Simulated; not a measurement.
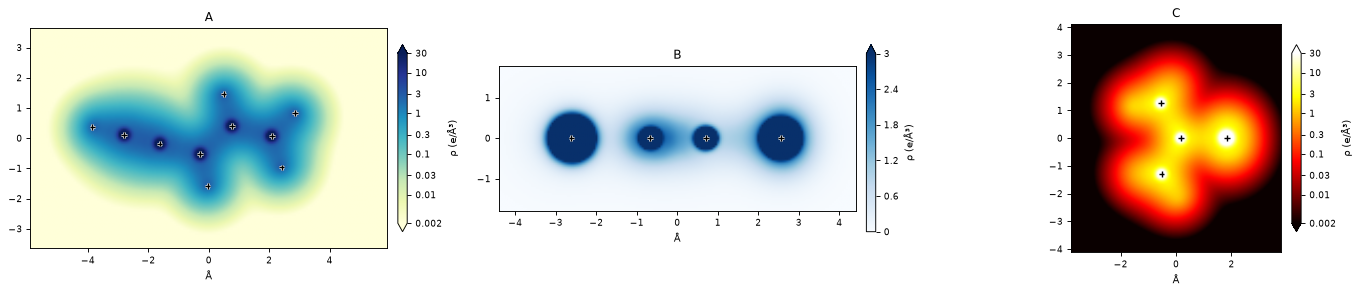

The total electron density of 3 systems, each on a plane through atoms (crosses mark nuclei in the plane).

Theory: isolated molecule in a Gaussian basis; Kohn-Sham density functional theory, functional PBE0.

System 1: C3H5Cl2 (SMILES C[C+](Cl)CCl) (charge +1), the plane of atoms C3, C2 and Cl4. Geometry: r2SCAN-D4/def2-SVP.

```xyz
10

C    -1.9054    0.0130    1.3246
C    -1.0159   -0.5962    0.3389
C    -0.6970    0.0534   -0.9534
Cl   -0.2986   -2.0580    0.6772
Cl   -2.1555   -0.6071   -1.7904
H    -2.5110   -0.7294    1.8662
H    -1.2362    0.4732    2.0871
H    -2.5200    0.8120    0.8889
H     0.2130   -0.3104   -1.4465
H    -0.7582    1.1504   -0.9225
```

System 2: CBBrZn (triplet), a plane that holds the molecular axis. Geometry: B3LYP-D3(BJ)/def2-SVP.

```xyz
4

C     0.0000    0.0000   -0.6645
B     0.0000    0.0000    0.7123
Br    0.0000    0.0000    2.5652
Zn    0.0000    0.0000   -2.6130
```

System 3: C5H5 (SMILES C#C/C=C/[CH2]) (doublet), the molecular plane. Geometry: PBE0-D3(BJ)/pcseg-1.

```xyz
10

C     0.5427    2.3332    0.4616
C     0.3216    1.1465    0.2939
C     0.0799   -0.2090    0.0935
C    -0.9594   -0.9183    0.7240
C    -1.2029   -2.2466    0.5330
H     0.7357    3.3755    0.6101
H     0.7406   -0.7408   -0.5939
H    -1.6011   -0.3563    1.4049
H    -2.0200   -2.7492    1.0449
H    -0.5855   -2.8431   -0.1385
```

Q: Match each panel to its system.

A: Panel A is system 3, C5H5: the plane holds C and H. C–C (1.22 Å): the density is about 2.8 e/Å³ at the midpoint. Panel B is system 2, CBBrZn: the plane holds C, B, Br and Zn. C–B (1.38 Å): the density is about 1.8 e/Å³ at the midpoint. Panel C is system 1, C3H5Cl2: the plane holds C and Cl. C–C (1.46 Å): ρ at the midpoint is about 1.9 e/Å³.

Timing: 3 timed runs behind this (inputs of 4 to 10 atoms) needed 9.9 to 13 s of wall time each, on 2 threads of Arm Neoverse V1. Launch command: `dft run input.yaml --threads 2 --pin off --max-ram 4350MiB --events-out events.jsonl --progress --plain --runs-dir runs`. The hosts were shared, so the times are rough. The program was a development build.
